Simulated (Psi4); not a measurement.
Single-point calculation of CH₆GaN

- system: CH₆GaN
- method: B3LYP/def2-TZVPP, RKS (Psi4 1.11)

The geometry comes from this level: PBE0-D4/def2-TZVP.

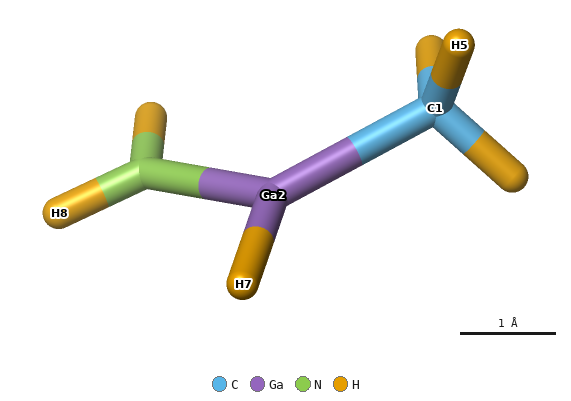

*The structure (stick view, seen at a tilt; atoms are numbered from 1 in the order of the input). Sticks mark near contacts.*

## Input (input.inp)
```
memory 1.6 GB

molecule mol {
  0 1
  C     -0.279100     0.944700    -1.124800
  Ga     0.513400    -0.531900    -0.104400
  N     -0.068200    -0.807600     1.596800
  H     -0.756000     0.568300    -2.033100
  H      0.493400     1.652200    -1.435600
  H     -1.026300     1.483500    -0.540100
  H      1.617900    -1.521300    -0.608700
  H      0.276500    -1.536600     2.197700
  H     -0.771600    -0.251300     2.052200
  symmetry c1
}

set {
  basis def2-TZVPP
  reference rks
  puream true
  scf_type df
  dft_radial_points 99
  dft_spherical_points 590
}

e = energy("b3lyp")
print_variables()
```

Command:
```bash
psi4 -n 1 input.inp input.out
```

## Output
```
Psi4 1.11 release

   => Loading Basis Set <=

    Name: DEF2-TZVPP
    Role: ORBITAL
    Keyword: BASIS

         ---------------------------------------------------------
                                   SCF
                              RKS Reference
                        1 Threads,   1525 MiB Core
         ---------------------------------------------------------

  ==> Geometry <==

    Molecular point group: c1
    Full point group: C1

    Geometry (in Angstrom), charge = 0, multiplicity = 1:

       Center              X                  Y                   Z               Mass
    ------------   -----------------  -----------------  -----------------  -----------------
         C           -0.585260901790     1.303560027710    -1.137636786754    12.000000000000
         GA           0.207239098210    -0.173039972290    -0.117236786754    68.925573500000
         N           -0.374360901790    -0.448739972290     1.583963213246    14.003074004430
         H           -1.062160901790     0.927160027710    -2.045936786754     1.007825032230
         H            0.187239098210     2.011060027710    -1.448436786754     1.007825032230
         H           -1.332460901790     1.842360027710    -0.552936786754     1.007825032230
         H            1.311739098210    -1.162439972290    -0.621536786754     1.007825032230
         H           -0.029660901790    -1.177739972290     2.184863213246     1.007825032230
         H           -1.077760901790     0.107560027710     2.039363213246     1.007825032230

  Running in c1 symmetry.

  Rotational constants: A =      0.57701  B =      0.18465  C =      0.14360 [cm^-1]
  Rotational constants: A =  17298.20868  B =   5535.57802  C =   4304.93918 [MHz]
  Nuclear repulsion =  188.630644528012226

  Charge       = 0
  Multiplicity = 1
  Electrons    = 50
  Nalpha       = 25
  Nbeta        = 25

  ==> Algorithm <==

  SCF Algorithm Type is DF.
  DIIS enabled.
  MOM disabled.
  Fractional occupation disabled.
  Guess Type is SAD.
  Energy threshold   = 1.00e-06
  Density threshold  = 1.00e-06
  Integral threshold = 1.00e-12

  ==> Primary Basis <==

  Basis Set: DEF2-TZVPP
    Blend: DEF2-TZVPP
    Number of shells: 74
    Number of basis functions: 194
    Number of Cartesian functions: 217
    Spherical Harmonics?: true
    Max angular momentum: 3

  ==> DFT Potential <==

   => LibXC <=

    Version 7.1.2

   => Composite Functional: B3LYP <=

    B3LYP Hyb-GGA Exchange-Correlation Functional

    Deriv               =              1
    GGA                 =           TRUE
    Meta                =          FALSE

    Exchange Hybrid     =           TRUE
    MP2 Hybrid          =          FALSE

   => Exchange Functionals <=

    0.0800   Slater exchange
    0.7200         Becke 88

   => Exact (HF) Exchange <=

    0.2000               HF

   => Correlation Functionals <=

    0.1900   Vosko, Wilk & Nusair (VWN5_RPA)
    0.8100   Lee, Yang & Parr

   => LibXC Density Thresholds  <==

    XC_HYB_GGA_XC_B3LYP:  1.00E-15

   => Molecular Quadrature <=

    Radial Scheme          =       TREUTLER
    Pruning Scheme         =           NONE
    Nuclear Scheme         =       TREUTLER

    Blocking Scheme        =         OCTREE
    BS radius alpha        =              1
    Pruning alpha          =              1
    Radial Points          =             99
    Spherical Points       =            590
    Total Points           =         499822
    Total Blocks           =           3544
    Max Points             =            256
    Max Functions          =            192
    Weights Tolerance      =       1.00E-15

   => Loading Basis Set <=

    Name: (DEF2-TZVPP AUX)
    Role: JKFIT
    Keyword: DF_BASIS_SCF

  ==> Integral Setup <==

  DFHelper Memory: AOs need 0.153 GiB; user supplied 0.153 GiB.
  SCF_SUBTYPE=INCORE selected. In-core MEM_DF algorithm will be used.
  Using in-core AOs.

  ==> MemDFJK: Density-Fitted J/K Matrices <==

    J tasked:                   Yes
    K tasked:                   Yes
    wK tasked:                   No
    Memory [MiB]:               156
    Algorithm:                 Core
    Schwarz Cutoff:           1E-12
    Mask sparsity (%):       4.2672
    Fitting Condition:        1E-10

   => Auxiliary Basis Set <=

  Basis Set: (DEF2-TZVPP AUX)
    Blend: DEF2-UNIVERSAL-JKFIT
    Number of shells: 146
    Number of basis functions: 526
    Number of Cartesian functions: 673
    Spherical Harmonics?: true
    Max angular momentum: 5

  Cached 33.4% of DFT collocation blocks in 0.632 [GiB].

  Minimum eigenvalue in the overlap matrix is 4.8056852360E-04.
  Reciprocal condition number of the overlap matrix is 6.5903167916E-05.
    Using symmetric orthogonalization.

  ==> Pre-Iterations <==

  SCF Guess: Superposition of Atomic Densities via on-the-fly atomic UHF (no occupation information).

   -------------------------
    Irrep   Nso     Nmo
   -------------------------
     A        194     194
   -------------------------
    Total     194     194
   -------------------------

  ==> Iterations <==

                           Total Energy        Delta E     RMS |[F,P]|

   @DF-RKS iter SAD: -2017.79742434245418   -2.01780e+03   0.00000e+00
   @DF-RKS iter   1: -2019.15146971886020   -1.35405e+00   1.74997e-02 ADIIS/DIIS
   @DF-RKS iter   2: -1964.93603306984346    5.42154e+01   5.35075e-02 ADIIS/DIIS
   @DF-RKS iter   3: -2020.86113298204987   -5.59251e+01   5.77068e-03 ADIIS/DIIS
   @DF-RKS iter   4: -2021.03316296397520   -1.72030e-01   5.08487e-03 ADIIS/DIIS
   @DF-RKS iter   5: -2021.43049409598166   -3.97331e-01   6.72461e-04 ADIIS/DIIS
   @DF-RKS iter   6: -2021.43954714589518   -9.05305e-03   2.96124e-04 ADIIS/DIIS
   @DF-RKS iter   7: -2021.44081315163521   -1.26601e-03   1.20820e-04 ADIIS/DIIS
   @DF-RKS iter   8: -2021.44109695421639   -2.83803e-04   1.79007e-05 DIIS
   @DF-RKS iter   9: -2021.44110140948987   -4.45527e-06   1.09632e-06 DIIS
   @DF-RKS iter  10: -2021.44110143887087   -2.93810e-08   3.52999e-07 DIIS
  Energy and wave function converged.

  ==> Post-Iterations <==

   Electrons on quadrature grid:
      Ntotal   =   49.9999998960 ; deviation = -1.040e-07

    Orbital Energies [Eh]
    ---------------------

    Doubly Occupied:

       1A   -372.528990     2A    -45.892750     3A    -40.647077
       4A    -40.642835     5A    -40.642403     6A    -14.286114
       7A    -10.151376     8A     -5.471523     9A     -3.761213
      10A     -3.751163    11A     -3.750247    12A     -0.844601
      13A     -0.813044    14A     -0.809737    15A     -0.808867
      16A     -0.806526    17A     -0.785030    18A     -0.676888
      19A     -0.473403    20A     -0.447712    21A     -0.398560
      22A     -0.395486    23A     -0.328425    24A     -0.284471
      25A     -0.255599

    Virtual:

      26A     -0.019955    27A      0.014403    28A      0.036166
      29A      0.081431    30A      0.094008    31A      0.109722
      32A      0.109794    33A      0.132711    34A      0.141814
      35A      0.175998    36A      0.189370    37A      0.218947
      38A      0.236489    39A      0.239886    40A      0.246906
      41A      0.260122    42A      0.303328    43A      0.304026
      44A      0.311402    45A      0.354174    46A      0.412336
      47A      0.419342    48A      0.421769    49A      0.452290
      50A      0.455831    51A      0.458356    52A      0.477030
      53A      0.496190    54A      0.541896    55A      0.582480
      56A      0.602205    57A      0.603348    58A      0.621555
      59A      0.699495    60A      0.783936    61A      0.799099
      62A      0.816501    63A      0.822605    64A      0.871690
      65A      0.889746    66A      0.897658    67A      0.908080
      68A      0.918449    69A      0.963036    70A      0.984400
      71A      0.988844    72A      1.004749    73A      1.032909
      74A      1.050858    75A      1.085415    76A      1.107207
      77A      1.113122    78A      1.148060    79A      1.173574
      80A      1.197732    81A      1.213112    82A      1.262683
      83A      1.289634    84A      1.295131    85A      1.302113
      86A      1.354685    87A      1.427245    88A      1.455049
      89A      1.473455    90A      1.482436    91A      1.487554
      92A      1.535988    93A      1.552181    94A      1.563057
      95A      1.591799    96A      1.606649    97A      1.658590
      98A      1.830164    99A      1.958161   100A      1.990294
     101A      2.060369   102A      2.142931   103A      2.154125
     104A      2.309401   105A      2.312658   106A      2.356972
     107A      2.393656   108A      2.472379   109A      2.543798
     110A      2.545796   111A      2.570446   112A      2.586585
     113A      2.639204   114A      2.783097   115A      2.813471
     116A      2.880911   117A      2.890413   118A      2.911444
     119A      2.938493   120A      2.956288   121A      2.981720
     122A      3.060512   123A      3.064134   124A      3.117564
     125A      3.128501   126A      3.145638   127A      3.283019
     128A      3.301741   129A      3.305028   130A      3.319570
     131A      3.327177   132A      3.350522   133A      3.411985
     134A      3.447076   135A      3.472701   136A      3.488692
     137A      3.500066   138A      3.532210   139A      3.562741
     140A      3.620953   141A      3.653602   142A      3.691192
     143A      3.743528   144A      3.804223   145A      3.814137
     146A      3.827294   147A      3.865677   148A      3.868757
     149A      3.898739   150A      3.914907   151A      3.948705
     152A      3.959294   153A      4.001906   154A      4.008222
     155A      4.033051   156A      4.087463   157A      4.101692
     158A      4.136652   159A      4.170070   160A      4.206631
     161A      4.246765   162A      4.273927   163A      4.296500
     164A      4.433512   165A      4.489512   166A      4.498262
     167A      4.539990   168A      4.546938   169A      4.567054
     170A      4.606193   171A      4.686982   172A      4.700274
     173A      4.786453   174A      4.940801   175A      5.065394
     176A      5.084895   177A      5.097196   178A      5.164165
     179A      5.179899   180A      5.322141   181A      5.345274
     182A      5.434761   183A      5.515297   184A      5.607911
     185A      5.608672   186A      5.627490   187A      5.684328
     188A      5.722978   189A      6.042968   190A      6.151071
     191A      6.488917   192A      6.508945   193A     23.365891
     194A     32.541914

    Final Occupation by Irrep:
              A
    DOCC [    25 ]
    NA   [    25 ]
    NB   [    25 ]

  @DF-RKS Final Energy: -2021.44110143887087

   => Energetics <=

    Nuclear Repulsion Energy =            188.6306445280122261
    One-Electron Energy =               -3189.8532306210572642
    Two-Electron Energy =                1052.0450054252250993
    DFT Exchange-Correlation Energy =     -72.2635207710511054
    Empirical Dispersion Energy =           0.0000000000000000
    VV10 Nonlocal Energy =                  0.0000000000000000
    Total Energy =                      -2021.4411014388708736

Computation Completed

Properties will be evaluated at   0.000000,   0.000000,   0.000000 [a0]

Properties computed using the SCF density matrix

 Multipole Moments:

 ------------------------------------------------------------------------------------
     Multipole            Electronic (a.u.)      Nuclear  (a.u.)        Total (a.u.)
 ------------------------------------------------------------------------------------

 L = 1.  Multiply by 2.5417464519 to convert [e a0] to [Debye]
 Dipole X            :          3.0246780           -3.2328397           -0.2081617
 Dipole Y            :         -3.3966645            3.5222631            0.1255986
 Dipole Z            :         -0.1400632            0.3457455            0.2056824
 Magnitude           :                                                    0.3184518

 ------------------------------------------------------------------------------------

	total time  =         30 seconds =       0.50 minutes

  Variable Map:
  ----------------------------------------------------------------------------
  "CURRENT ENERGY"              =>   -2021.441101438871
  "CURRENT REFERENCE ENERGY"    =>   -2021.441101438871
  "DD SOLVATION ENERGY"         =>       0.000000000000
  "DFT FUNCTIONAL TOTAL ENERGY" =>   -2021.441101438871
  "DFT TOTAL ENERGY"            =>   -2021.441101438871
  "DFT VV10 ENERGY"             =>       0.000000000000
  "DFT XC ENERGY"               =>     -72.263520771051
  "GRID ELECTRONS ALPHA"        =>      24.999999948012
  "GRID ELECTRONS BETA"         =>      24.999999948012
  "GRID ELECTRONS TOTAL"        =>      49.999999896024
  "NUCLEAR REPULSION ENERGY"    =>     188.630644528012
  "ONE-ELECTRON ENERGY"         =>   -3189.853230621057
  "PCM POLARIZATION ENERGY"     =>       0.000000000000
  "PE ENERGY"                   =>       0.000000000000
  "SCF ITERATION ENERGY"        =>   -2021.441101438871
  "SCF ITERATIONS"              =>      10.000000000000
  "SCF TOTAL ENERGY"            =>   -2021.441101438871
  "TWO-ELECTRON ENERGY"         =>    1052.045005425225
  "XC GRID RADIAL POINTS"       =>      99.000000000000
  "XC GRID SPHERICAL POINTS"    =>     590.000000000000
  "XC GRID TOTAL POINTS"        =>  499822.000000000000

  Array Variable Map:
  ----------------------------------------------------------------------------
  "CURRENT DIPOLE"              =>      -0.208161650196 ... 0.205682385487 1 by 3
  "SCF DIPOLE"                  =>      -0.208161650196 ... 0.205682385487 1 by 3
  "SCF TOTAL ENERGIES"          =>   -2017.797424342454 ... -2021.441101438871 1 by 11

    Psi4 run time: 0:00:29.46
```

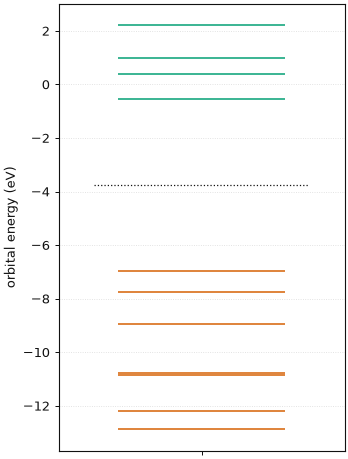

*Orbital energies near the frontier; the dotted line parts filled from empty levels, and levels within 0.02 eV of each other stand side by side.*

Highest filled −6.96 eV, lowest empty −0.54 eV, 6.42 eV apart.

## Key numbers

| quantity | value |
| --- | --- |
| outcome | converged |
| total energy | −2021.441101 hartree |
| basis functions | 194 |
| HOMO | −6.96 eV |
| LUMO | −0.54 eV |
| dipole moment | 0.81 D |
| hardware | 1 thread of Intel Xeon (Sapphire Rapids), 16 GiB of memory available, shared host |
| wall time | 31 s |
| peak memory | 1.1 GiB |
